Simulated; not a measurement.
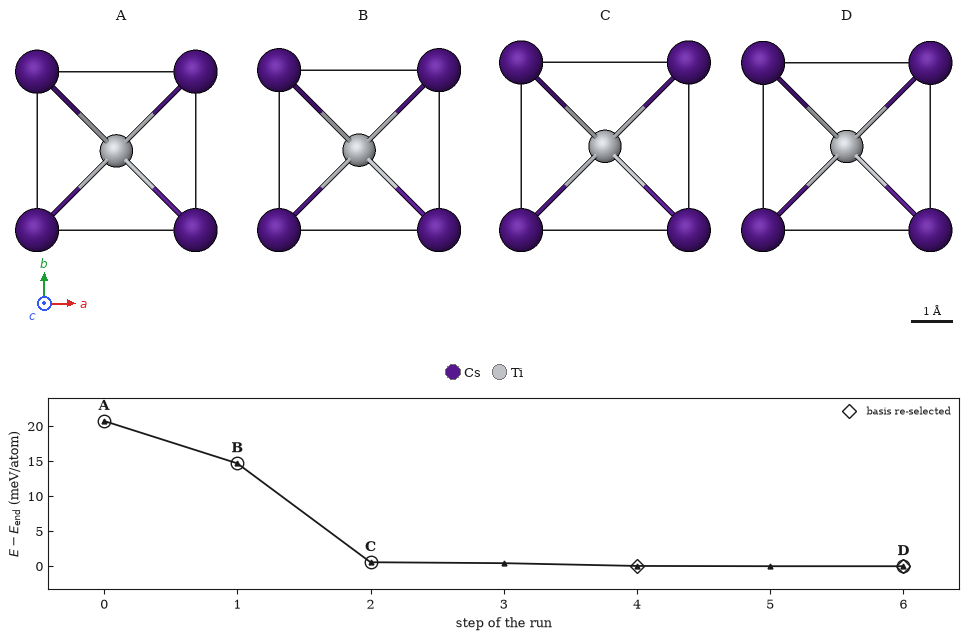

Frames of a relaxation of a crystal of CsTi (built on the caesium chloride_221 type), marked on the history of the run. Style: ball-and-stick. Shown: the cell of the calculation, along the c axis.

Case: caesium chloride type (Pm-3m, No. 221).

Level of theory: DFT PBE, scalar-relativistic, plane waves, PAW. Set-up: plane-wave cutoff 420 eV; k-point mesh 14 × 14 × 14; occupations gaussian; smearing width 0.1 eV; no spin polarisation; cell and atoms relaxed; force threshold 0.01 eV/Å; at most 80 steps.

### What happens along the run?

After 4 accepted moves (6 points after the start) the energy has fallen by 20.8 meV per atom. All forces vanish by symmetry, so only the cell relaxes. Pressure: 1.17 GPa at the start and 0.01 GPa at the end. The SCF was repeated twice at an unchanged geometry on a basis and grid sized afresh for the cell, which shifted the energy by 0.4 meV per atom at most. The atoms keep their places relative to the cell (all moves are under 0.005 Å). The drawn cell changes as follows: a = b = c 3.949 → 4.169 Å (+5.6 %); the volume changes by +17.6 %. Among the contacts that change: Cs–Ti 3.420 → 3.610 Å. The space group stays Pm-3m (No. 221). The run took 47 s on 1 thread of Arm Neoverse V2, with other jobs on the host, peak memory 0.43 GiB. From step 0 to 1: volume +2.9 %, energy −6.1 meV per atom. From step 1 to 2: volume +15.2 %, energy −14.1 meV per atom. From step 2 to 6: volume −0.8 %, energy −0.6 meV per atom.
